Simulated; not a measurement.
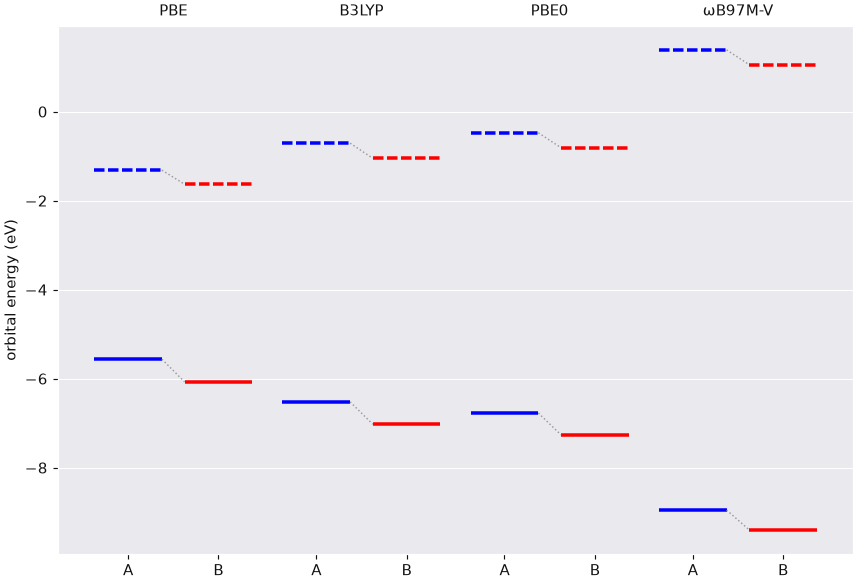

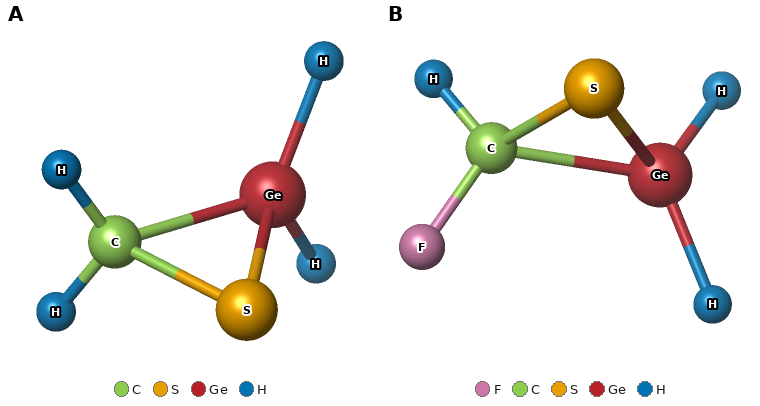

One change: A, CH₄GeS (SMILES [CH2]1[S][GeH2]1), becomes B, CH₃FGeS (SMILES F[C@H]1[S][GeH2]1). H on C is replaced by F. HOMO (solid) and LUMO (dashed) computed in def2-TZVPP at PBE0-D4/def2-TZVP geometries, both minima by their frequencies, gas phase. Empty levels above zero depend strongly on the basis.

> What does the change do to HOMO and LUMO?

PBE: the HOMO falls by 0.51 eV, the LUMO falls by 0.32 eV, and the separation goes from 4.25 to 4.44 eV. B3LYP: the HOMO falls by 0.50 eV, the LUMO falls by 0.34 eV, and the separation goes from 5.81 to 5.98 eV. PBE0: the HOMO falls by 0.49 eV, the LUMO falls by 0.33 eV, and the separation goes from 6.30 to 6.45 eV. ωB97M-V: the HOMO falls by 0.44 eV, the LUMO falls by 0.33 eV, and the separation goes from 10.34 to 10.45 eV.

> Do the functionals agree on the effect?

They agree on the direction for both levels; the HOMO shift lies between −0.51 and −0.44 eV and the LUMO shift between −0.34 and −0.32 eV, while the separations themselves differ by up to 6.1 eV between functionals.
